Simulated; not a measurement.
# 3-layer In2S2 (AB) in a perpendicular field

Wanted: the out-of-plane response of the 3-layer In2S2 (AB). A positive field points along +c.

Method: plane-wave DFT, PBE-D3(BJ), built-in PAW.

### 1. Starting point

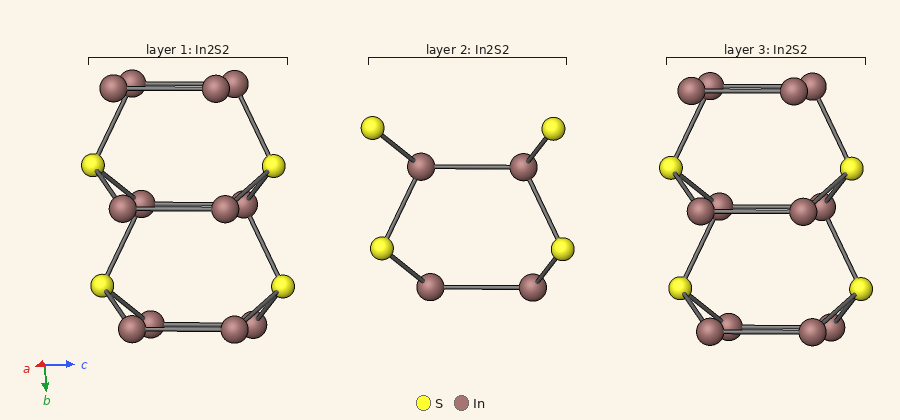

The starting structure, seen from the side, with the c axis across the page (sulfur yellow, indium brown). 1×2×1 cells are drawn. Some periodic images of atoms are drawn too.

The cell holds 12 atoms: 6 S and 6 In. Its edges and angles: a = 3.900 Å, b = 3.900 Å, c = 73.038 Å, α = 90.0°, β = 90.0°, γ = 120.0°. Regions: layer 1: In2S2, 4 atoms (2 S and 2 In); layer 2: In2S2, 4 atoms (2 S and 2 In); layer 3: In2S2, 4 atoms (2 S and 2 In). Vacuum lies along c.

### 2. Relaxation

The starting cell is a guess, so the in-plane lattice and the atoms are relaxed first, with the slab cut off from its images along the normal.

The input, input.yaml:

```yaml
crystal:
  lattice:
    - [3.9, 0.0, 0.0]
    - [-1.95, 3.3774990748, 0.0]
    - [0.0, 0.0, 73.0376682964]
  atoms:
    - { symbol: S, position: [0.3333333333, 0.6666666667, 0.3559806961] }
    - { symbol: In, position: [0.0, 0.0, 0.3708535429] }
    - { symbol: In, position: [0.0, 0.0, 0.4097375881] }
    - { symbol: S, position: [0.3333333333, 0.6666666667, 0.4246104349] }
    - { symbol: S, position: [0.6666666667, 0.3333333333, 0.4656851306] }
    - { symbol: In, position: [0.3333333333, 0.6666666667, 0.4805579773] }
    - { symbol: In, position: [0.3333333333, 0.6666666667, 0.5194420227] }
    - { symbol: S, position: [0.6666666667, 0.3333333333, 0.5343148694] }
    - { symbol: S, position: [0.3333333333, 0.6666666667, 0.5753895651] }
    - { symbol: In, position: [0.0, 0.0, 0.5902624119] }
    - { symbol: In, position: [0.0, 0.0, 0.6291464571] }
    - { symbol: S, position: [0.3333333333, 0.6666666667, 0.6440193039] }
  periodic: [true, true, false]
kpoints:
  mp_grid: { grid: [12, 12, 1] }
hamiltonian:
  xc: pbe
  dispersion: d3bj
scf:
  occupations: { method: fermi_dirac, width: 0.05 }
  convergence: { dr2_threshold: 1.0e-09 }
relax:
  f_tol: 0.004
  max_steps: 90
  cell: {}
output:
  write_potential: true
  write_density: true
  volumetric_format: npy
```

Started as:

```bash
dft run input.yaml --threads 4 --pin off --max-ram 8192MiB --backend cpu --events-out ev --progress --plain --runs-dir out
```

Numbers of over 12 decimals in the logs are rounded to 6 here.

The program printed:

```text
Warning: relax.cell: scf.convergence.dr2_threshold = 1e-9 eV is looser than the 1.24567018916e-10 eV advised for a relaxation that steers and ends on the stress (1e-10 eV for each atom of the cell: 12, times the square of relax.cell.stress_2d_tol = 0.05 N/m over 31.0 Å (the atoms' height at the walk's start and 5 Å past either face), 1.611e-2 GPa, over a crystal's default 0.05). What an SCF threshold leaves in a stress goes as its square root, and in the free energy as the threshold itself, and one threshold admits the most on a small cell: [figures from the program's tests cut] Set scf.convergence.dr2_threshold to 1.24567018916e-10 eV or tighter. [rest of the remark cut]
Engine: dft, x86_64-unknown-linux-gnu
Pseudopotentials: kind: paw
Pseudopotential: S, paw, valence charge 6, recommended cutoff 420 eV (normal), S.paw
Pseudopotential: In, paw, valence charge 13, recommended cutoff 420 eV (normal), In.paw
Functional definition: PBE
  parameter kappa = 0.804
  parameter beta = 0.066725
  exchange = pbe_x(kappa = kappa, mu = beta*pi^2/3)
  correlation = pbe_c(beta = beta)
Crystal: 12 atoms, lattice volume = 962.070 Å³
Basis set: ecut = 420 eV, 19037 PW (Γ), exchange–correlation on 54×54×1000 points (8 copies of the dense FFT grid, shifted against one another)
Bands: 69, of which v1, the nominal top of the filled ones, is band 57 counted from 1 (56 counted from 0)
Symmetry: 12 space group operations
Space group: P-6m2 (ITA 187), of the structure as read, at distance tolerance 9.9e-5 Å
k-points: 19 of 144 (time reversal used)
Non-local potential: S, projectors of the file, l = 0: 2, l = 1: 2, l = 2: 2
Non-local potential: In, projectors of the file, l = 0: 2, l = 1: 2, l = 2: 2, l = 3: 2
PAW form: soft (Blöchl's): semilocal exchange-correlation on the pseudo side does not see the compensation charge
PAW one-centre angular grid: S, 110 points (default); XC on 64 Gauss nodes
PAW one-centre angular grid: In, 590 points (default); XC on 64 Gauss nodes
Initial density: superposition of atomic densities (neutral atoms: chi_scale 0, normalization atom), corrected by the library's trained network
Initial wavefunctions: pseudopotential atomic-orbital guess
Functional: x = pbe(κ = 0.804, μ = 0.219515), c = pbe(β = 0.066725)
SCF iter   1: F=—  HF=-39008.624777 eV  |F-HF|=—  |Δ(HF+E_count)|=         —  Δρ=1.07e-3  dr2=3.28e-2  ethr=1.77e-3  ⟨swp⟩=12.1  Hψ=8078  notcnv=0  defer=15
preconditioner: auto → Resta (q_TF=auto, 1.912 Å⁻¹)  ε∞=1.9  [insulator: Δε(μ)=0.915 eV  Ē_g=13.497 eV  σ=0.050 eV  W_gap=1.00  n_scr=110 (ndim 8)  ℏωp=12.8 eV  f_vac=0.664  D(μ)=0.00/eV (n_scr^D=0)  ε∞_Penn≈1.9  vacuum switching on, ρ_ref=1.3e-2 e/Å³]
SCF iter   2: F=—  HF=-39008.621298 eV  |F-HF|=—  |Δ(HF+E_count)|=   3.48e-3  Δρ=5.06e-4  dr2=2.29e-2  ethr=2.87e-5  ⟨swp⟩=3.6  Hψ=3028  notcnv=0  defer=101
SCF iter   3: F=—  HF=-39008.619237 eV  |F-HF|=—  |Δ(HF+E_count)|=   2.06e-3  Δρ=2.96e-4  dr2=4.24e-3  ethr=2.01e-5  ⟨swp⟩=2.1  Hψ=1657  notcnv=0  defer=103
SCF iter   4: F=—  HF=-39008.619331 eV  |F-HF|=—  |Δ(HF+E_count)|=   9.46e-5  Δρ=1.68e-4  dr2=2.59e-4  ethr=3.72e-6  ⟨swp⟩=2.7  Hψ=1728  notcnv=0  defer=103
SCF iter   5: F=—  HF=-39008.619896 eV  |F-HF|=—  |Δ(HF+E_count)|=   5.65e-4  Δρ=5.98e-5  dr2=3.09e-5  ethr=2.27e-7  ⟨swp⟩=2.9  Hψ=2618  notcnv=0  defer=103
SCF iter   6: F=—  HF=-39008.619945 eV  |F-HF|=—  |Δ(HF+E_count)|=   4.90e-5  Δρ=1.70e-5  dr2=3.52e-6  ethr=2.71e-8  ⟨swp⟩=2.9  Hψ=2775  notcnv=0  defer=103
SCF iter   7: F=—  HF=-39008.619879 eV  |F-HF|=—  |Δ(HF+E_count)|=   6.56e-5  Δρ=5.31e-6  dr2=2.78e-7  ethr=3.09e-9  ⟨swp⟩=2.9  Hψ=2999  notcnv=0  defer=103
SCF iter   8: F=—  HF=-39008.619880 eV  |F-HF|=—  |Δ(HF+E_count)|=   5.58e-7  Δρ=2.28e-6  dr2=2.09e-7  ethr=2.44e-10  ⟨swp⟩=3.0  Hψ=2870  notcnv=0  defer=103
SCF iter   9: F=—  HF=-39008.619880 eV  |F-HF|=—  |Δ(HF+E_count)|=   1.57e-8  Δρ=7.83e-7  dr2=1.17e-8  ethr=1.84e-10  ⟨swp⟩=2.7  Hψ=2232  notcnv=0  defer=103
SCF iter  10: F=-39008.619880 eV  HF=-39008.619880 eV  |F-HF|=1.62e-9  |Δ(HF+E_count)|=   1.12e-8  Δρ=1.98e-7  dr2=4.68e-10  ethr=1.00e-12  ⟨swp⟩=9.3  Hψ=11869  notcnv=0
SCF 1 converged in 10 iterations: F = -39008.619880 eV  dr2 = 4.68e-10
  greatest PAW one-centre occupation: 0.982 electrons in one spin orbital (limit 2), on the In atom at site 1 (counted from 0), in its partial waves of l = 2
relax step   1: F+E_penalty+E_count = -39008.61987976 eV  Δ(F+E_penalty+E_count) = +0.000e0 eV  max|allowed force component| = 7.877e-1 eV/Å  Δτ_max = 0.0000 Å  P = +4.210 N/m  Ω = 962.070 Å³  fix = [c, alpha, beta]  reactions: c +0.000 N/m  (10 SCF iters, accepted)
Crystal: 12 atoms, lattice volume = 943.555 Å³
Basis set: ecut = 420 eV, 18569 PW (Γ), exchange–correlation on 54×54×1000 points (8 copies of the dense FFT grid, shifted against one another)
Initial density: handed on by an earlier stage of this run
Initial wavefunctions: those handed on with the density
iter 1 solved again at ethr=2.05e-4 eV; its pass at ethr=3.10e-3 eV (dr2=2.34e-1 eV) is discarded
SCF iter   1: F=—  HF=-39008.713121 eV  |F-HF|=—  |Δ(HF+E_count)|=         —  Δρ=4.56e-3  dr2=2.35e-1  ethr=2.05e-4  ⟨swp⟩=3.7  Hψ=8897  notcnv=0  defer=1
preconditioner: auto → Resta (q_TF=auto, 1.918 Å⁻¹)  ε∞=1.9  [insulator: Δε(μ)=1.240 eV  Ē_g=13.358 eV  σ=0.050 eV  W_gap=1.00  n_scr=98 (ndim 8)  ℏωp=12.9 eV  f_vac=0.666  D(μ)=0.00/eV (n_scr^D=0)  ε∞_Penn≈1.9  vacuum switching on, ρ_ref=1.3e-2 e/Å³]
SCF iter   2: F=—  HF=-39008.666113 eV  |F-HF|=—  |Δ(HF+E_count)|=   4.70e-2  Δρ=2.50e-3  dr2=5.62e-2  ethr=2.05e-4  ⟨swp⟩=4.0  Hψ=2716  notcnv=0
SCF iter   3: F=—  HF=-39008.658789 eV  |F-HF|=—  |Δ(HF+E_count)|=   7.32e-3  Δρ=1.23e-3  dr2=2.90e-2  ethr=4.93e-5  ⟨swp⟩=3.7  Hψ=2932  notcnv=0  defer=22
SCF iter   4: F=—  HF=-39008.657517 eV  |F-HF|=—  |Δ(HF+E_count)|=   1.27e-3  Δρ=4.37e-4  dr2=2.40e-2  ethr=2.55e-5  ⟨swp⟩=2.9  Hψ=2213  notcnv=0  defer=50
SCF iter   5: F=—  HF=-39008.655080 eV  |F-HF|=—  |Δ(HF+E_count)|=   2.44e-3  Δρ=1.87e-4  dr2=2.86e-4  ethr=2.11e-5  ⟨swp⟩=2.4  Hψ=1756  notcnv=0  defer=51
SCF iter   6: F=—  HF=-39008.655126 eV  |F-HF|=—  |Δ(HF+E_count)|=   4.62e-5  Δρ=4.74e-5  dr2=3.48e-5  ethr=2.51e-7  ⟨swp⟩=3.5  Hψ=2964  notcnv=0  defer=48
SCF iter   7: F=—  HF=-39008.654963 eV  |F-HF|=—  |Δ(HF+E_count)|=   1.63e-4  Δρ=1.76e-5  dr2=8.50e-6  ethr=3.05e-8  ⟨swp⟩=2.9  Hψ=2551  notcnv=0  defer=48
SCF iter   8: F=—  HF=-39008.654898 eV  |F-HF|=—  |Δ(HF+E_count)|=   6.53e-5  Δρ=6.52e-6  dr2=1.11e-6  ethr=7.46e-9  ⟨swp⟩=3.0  Hψ=2514  notcnv=0  defer=46
[...]
SCF iter  12: F=-39008.791546 eV  HF=-39008.791546 eV  |F-HF|=6.91e-10  |Δ(HF+E_count)|=  1.96e-10  Δρ=1.10e-7  dr2=4.62e-10  ethr=1.00e-12  ⟨swp⟩=9.2  Hψ=8033  notcnv=0
SCF 3 converged in 12 iterations: F = -39008.791546 eV  dr2 = 4.62e-10
relax step   3: F+E_penalty+E_count = -39008.79154553 eV  Δ(F+E_penalty+E_count) = -1.366e-1 eV  max|allowed force component| = 7.405e-2 eV/Å  Δτ_max = 0.1457 Å  P = +0.050 N/m  Ω = 953.833 Å³  energy of the carried Pulay correction = +5.687e-4 eV  fix = [c, alpha, beta]  reactions: c +0.000 N/m  (12 SCF iters, accepted)
[...]
relax step   4: F+E_penalty+E_count = -39008.79337338 eV  Δ(F+E_penalty+E_count) = -1.828e-3 eV  max|allowed force component| = 2.031e-2 eV/Å  Δτ_max = 0.0562 Å  P = -0.117 N/m  Ω = 953.487 Å³  energy of the carried Pulay correction = +5.927e-4 eV  fix = [c, alpha, beta]  reactions: c +0.000 N/m  (10 SCF iters, accepted)
[...]
relax step   5: F+E_penalty+E_count = -39008.79377172 eV  Δ(F+E_penalty+E_count) = -3.983e-4 eV  max|allowed force component| = 1.780e-3 eV/Å  Δτ_max = 0.0061 Å  P = +0.051 N/m  Ω = 951.543 Å³  energy of the carried Pulay correction = +7.277e-4 eV  fix = [c, alpha, beta]  reactions: c +0.000 N/m  (9 SCF iters, accepted)
[...]
relax step   6: F+E_penalty+E_count = -39008.79375764 eV  Δ(F+E_penalty+E_count) = +1.408e-5 eV  max|allowed force component| = 9.685e-5 eV/Å  Δτ_max = 0.0003 Å  P = +0.001 N/m  Ω = 951.836 Å³  energy of the carried Pulay correction = +7.074e-4 eV  fix = [c, alpha, beta]  reactions: c +0.000 N/m  (6 SCF iters, accepted)
Initial wavefunctions: pseudopotential atomic-orbital guess (no wavefunctions were taken with the density)
iter 1 solved again at ethr=1.56e-7 eV; its pass at ethr=3.10e-3 eV (dr2=1.78e-4 eV) is discarded
SCF iter   1: F=—  HF=-39008.793358 eV  |F-HF|=—  |Δ(HF+E_count)|=         —  Δρ=9.39e-6  dr2=1.50e-7  ethr=1.56e-7  ⟨swp⟩=6.1  Hψ=13813  notcnv=0
SCF iter   2: F=—  HF=-39008.793080 eV  |F-HF|=—  |Δ(HF+E_count)|=   2.78e-4  Δρ=4.40e-6  dr2=3.18e-8  ethr=1.31e-10  ⟨swp⟩=4.2  Hψ=4190  notcnv=0
SCF iter   3: F=—  HF=-39008.793080 eV  |F-HF|=—  |Δ(HF+E_count)|=   4.45e-8  Δρ=9.91e-7  dr2=4.25e-8  ethr=2.79e-11  ⟨swp⟩=2.3  Hψ=2513  notcnv=0
SCF iter   4: F=—  HF=-39008.793080 eV  |F-HF|=—  |Δ(HF+E_count)|=   1.09e-9  Δρ=6.36e-7  dr2=1.86e-8  ethr=2.79e-11  ⟨swp⟩=2.9  Hψ=1807  notcnv=0
SCF iter   5: F=—  HF=-39008.793080 eV  |F-HF|=—  |Δ(HF+E_count)|=   1.14e-9  Δρ=2.70e-7  dr2=2.85e-9  ethr=1.64e-11  ⟨swp⟩=1.8  Hψ=1900  notcnv=0
SCF iter   6: F=-39008.793080 eV  HF=-39008.793080 eV  |F-HF|=1.67e-10  |Δ(HF+E_count)|=  5.82e-11  Δρ=6.62e-8  dr2=1.09e-10  ethr=1.00e-12  ⟨swp⟩=11.7  Hψ=10764  notcnv=0
SCF 7 converged in 6 iterations: F = -39008.793080 eV  dr2 = 1.09e-10
relax step   7: F+E_penalty+E_count = -39008.79308025 eV  Δ(F+E_penalty+E_count) = +6.774e-4 eV  max|allowed force component| = 7.116e-5 eV/Å  Δτ_max = 0.0000 Å  P = -0.002 N/m  Ω = 951.836 Å³  fix = [c, alpha, beta]  reactions: c +0.000 N/m  stress off target by 2.00e-3 N/m on what of the cell is left free  SCF on the basis re-selected at this cell (its energy is not comparable with the rows above)  (6 SCF iters)
basis re-selected at this cell: Δ(F+E_penalty+E_count) = +6.774e-4 eV, ΔP = -0.003 N/m vs the last step (what re-selecting the basis moved, of the pressure what is left beyond the Pulay correction that the steps carried, after the strain that the cell walked since its last selection, with what the two solves' SCF thresholds leave and, on support functions, any second-order correction that the steps lacked; it is no m [...]
WARN: The output density's exchange-correlation potential varies sharply where the density is thin. Do not read a vacuum level from v_tot or v_xc, or from such a field of the output density. On a cell that repeats whose density bears no net charge and no dipole along the vacuum's axis use v_es (v_loc + v_h of the components); under efield.dipole_correction with no amplitude use v_es + v_field, which holds any externa [...]
SCF converged after 6 iterations
Free energy (F): -39008.793080 eV
Harris-Foulkes:  -39008.793080 eV  (|F-HF|=1.67e-10)
Internal energy: -39008.793080 eV  (E = F + TS)
E sigma→0 (E₀):  -39008.793080 eV
Entropy (-TS):   -0.000001 eV (-0.000 meV/atom)
Fermi energy:    -5.316971 eV
--- Per-component energies (eV) ---
  E_band       = -1792.180726
  E_kinetic    = 2095.124937
  E_local      = -943836.449903  (includes V_loc(G=0)·N_el)
  E_nonlocal   = 2377.158370
  E_hartree    = 470272.091839
  E_xc         = -1871.093963
  E_vxc        = -1115.988666  (∫ρ·V_xc dr)
  E_paw        = -28535.511345  (= ΣΔE_a)
  E_vpaw       = -1856.202525  (= ΣTr[D̂ρ^β])
  E_aug_tail   = 0.000166  (compensation charges beyond the density's cutoff)
  E_ewald      = 460492.972840
  E_disp       = -3.086021  (pairwise vdW)
  E_smearing   = -0.000001  (= −TS)
  E_closure    = 0.000000  (closes the sum)
  Σ components = -39008.793080   (vs F -39008.793080, Δ=0.00e0)
--- Forces (eV/Å), atoms counted from 1 ---
  atom   1  S      0.00000000     0.00000000    -0.00005911
  atom   2  In     0.00000000    -0.00000000    -0.00000374
  atom   3  In    -0.00000000    -0.00000000    -0.00007116
  atom   4  S      0.00000000     0.00000000    -0.00002129
  atom   5  S      0.00000000     0.00000000     0.00001727
  atom   6  In     0.00000000    -0.00000000    -0.00004467
  atom   7  In     0.00000000    -0.00000000     0.00004467
  atom   8  S      0.00000000     0.00000000    -0.00001727
  atom   9  S      0.00000000     0.00000000     0.00002129
  atom  10  In     0.00000000    -0.00000000     0.00007116
  atom  11  In     0.00000000    -0.00000000     0.00000374
  atom  12  S      0.00000000     0.00000000     0.00005911
  max |Σ_I F_I| component: 9.71e-17 eV/Å
--- 2D stress c σ (N/m, compression-positive) ---
       -0.002004       0.000000       0.000000
        0.000000      -0.002004       0.000000
        0.000000       0.000000       0.000000
  P = ½ c Tr σ = -0.0020 N/m
--- Band table (eV; the first three rows and the last of 19) ---
  k-point 0: bands = [... 53 lower, -7.0524, -6.9410, -6.5015, -5.9638, -4.8058, -4.4322, -4.0226, -3.1531, ... 8 higher]
  k-point 1: bands = [... 53 lower, -7.1144, -6.7472, -6.3842, -5.9461, -4.4357, -4.1663, -3.8329, -2.8346, ... 8 higher]
  k-point 2: bands = [... 53 lower, -7.2819, -6.6230, -6.3278, -6.0289, -3.8258, -3.6990, -3.5183, -2.5023, ... 8 higher]
  k-point 18: bands = [... 53 lower, -7.8052, -7.3119, -7.3073, -7.1345, -3.7398, -3.6787, -3.6531, -2.9209, ... 8 higher]
  the weakly bound empty levels are not read free of the cell's end (no_gap_told)
--- Relaxed structure (6 steps of the walk, 6 accepted, 1 SCFs on fresh bases) ---
  F+E_penalty+E_count = -39008.79308025 eV   max|allowed force component| = 7.116e-5 eV/Å   (the final SCF, on the basis selected at the relaxed cell)
  cell:  # Å, volume = 951.8355 Å³
    - [3.879200, 0.0, 0.0]
    - [-1.939600, 3.359486, 0.0]
    - [0.0, 0.0, 73.0376682964]
  atoms:
    - { symbol: S, position: [0.333333, 0.666667, 0.354383] }
    - { symbol: In, position: [-1.233581138292887e-17, -3.083952846216893e-17, 0.370689] }
    - { symbol: In, position: [-1.2335811382928871e-17, -3.083952846216893e-17, 0.408996] }
    - { symbol: S, position: [0.333333, 0.666667, 0.425202] }
    - { symbol: S, position: [0.666667, 0.333333, 0.464653] }
    - { symbol: In, position: [0.333333, 0.666667, 0.480856] }
    - { symbol: In, position: [0.333333, 0.666667, 0.519144] }
    - { symbol: S, position: [0.666667, 0.333333, 0.535347] }
    - { symbol: S, position: [0.333333, 0.666667, 0.574798] }
    - { symbol: In, position: [-1.233581138292887e-17, -3.083952846216893e-17, 0.591004] }
    - { symbol: In, position: [-1.233581138292887e-17, -3.083952846216893e-17, 0.629311] }
    - { symbol: S, position: [0.333333, 0.666667, 0.645617] }
```

Wall time 8.8 min (4 threads of Intel Xeon at 2.50GHz (Skylake/Cascade Lake), shared host); peak memory 2.2 GiB.

Relaxation path:

```csv
step,energy less that of the first step (eV),largest force component (eV/Å),volume (Å³)
1,0.0000,0.7877,962.07
2,-0.0350,0.9314,943.55
3,-0.1717,0.0740,953.83
4,-0.1735,0.0203,953.49
5,-0.1739,0.0018,951.54
6,-0.1739,0.0001,951.84
7*,-0.1732,0.0001,951.84
```

Relaxation steps marked * repeat the geometry before them on a plane-wave basis chosen anew for their cell, so energy and pressure can jump there.

The run keeps the 12 symmetry operations that it works with, so distortions that break them were not tested.

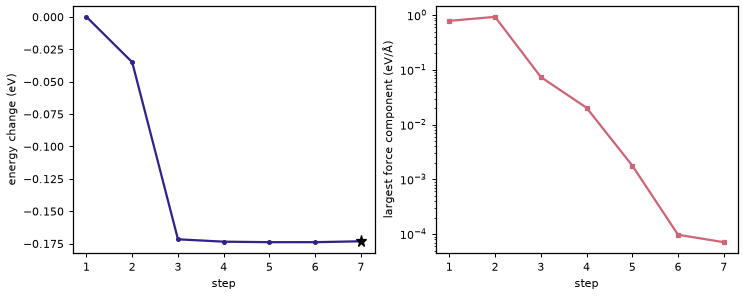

Energy and largest force along the relaxation. Stars mark steps on a basis chosen anew.

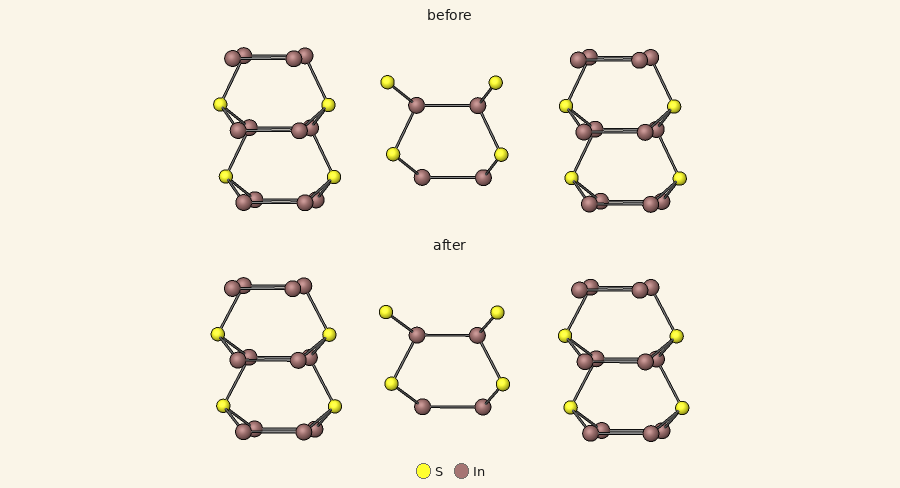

Before and after, at one scale.

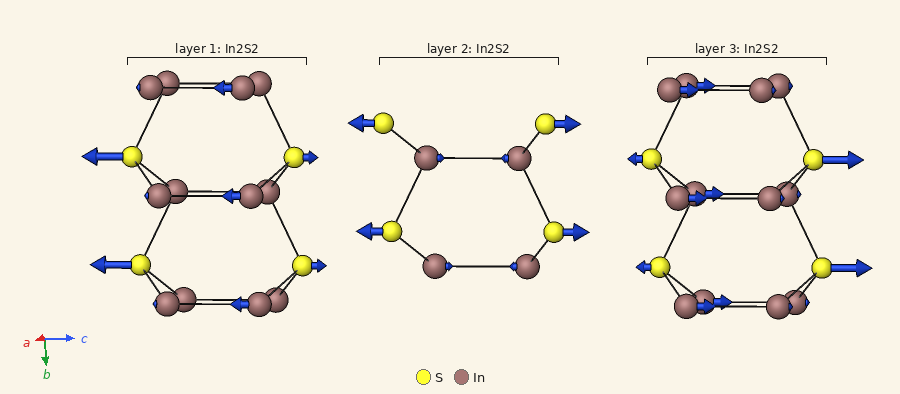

Displacements in the relaxation, exaggerated, measured against the changing cell; the longest in the cell stands for 0.12 Å. 1×2×1 cells are drawn. Some periodic images of atoms are drawn too.

```csv
cell as run,before,after,change
a (Å),3.900,3.879,-0.5 %
b (Å),3.900,3.879,-0.5 %
```

The atoms that moved most (Å, along periodic axes as changes of fractional coordinates times the final cell, across vacuum about the mean position):

```csv
atom,dx,dy,dz,length
S1,0.000,0.000,-0.117,0.117
S12,0.000,0.000,0.117,0.117
S8,0.000,0.000,0.075,0.075
S5,0.000,0.000,-0.075,0.075
In10,0.000,0.000,0.054,0.054
In3,0.000,0.000,-0.054,0.054
S4,0.000,0.000,0.043,0.043
S9,0.000,0.000,-0.043,0.043
```

The relaxed structure:

```cif
data_structure
_symmetry_space_group_name_H-M 'P 1'
_symmetry_Int_Tables_number 1
_cell_length_a 3.8792
_cell_length_b 3.8792
_cell_length_c 73.0377
_cell_angle_alpha 90.000
_cell_angle_beta 90.000
_cell_angle_gamma 120.000
_cell_volume 951.84
loop_
_atom_site_label
_atom_site_type_symbol
_atom_site_fract_x
_atom_site_fract_y
_atom_site_fract_z
_atom_site_occupancy
S1 S 0.33333 0.66667 0.35438 1
In2 In 0.00000 0.00000 0.37069 1
In3 In 0.00000 0.00000 0.40900 1
S4 S 0.33333 0.66667 0.42520 1
S5 S 0.66667 0.33333 0.46465 1
In6 In 0.33333 0.66667 0.48086 1
In7 In 0.33333 0.66667 0.51914 1
S8 S 0.66667 0.33333 0.53535 1
S9 S 0.33333 0.66667 0.57480 1
In10 In 0.00000 0.00000 0.59100 1
In11 In 0.00000 0.00000 0.62931 1
S12 S 0.33333 0.66667 0.64562 1
```

The lattice constant a goes from 3.900 to 3.879 Å.

[end of part 1 of 3]

[Logs are printed without paths, hosts, clocks, repeated set-up lines and the standing remarks that a program may print on its own settings, such as how far it seeks lower states.]

[Hosts, paths, dates, database ids (printed as entryN), source tags and the programs' standing remarks are cut or masked in the printed files.]

[Maps of the electrostatic potential energy from the program leave out the sawtooth potential of an applied field or a dipole correction, so their vacuum need not be flat; planar profiles and work functions include it.]
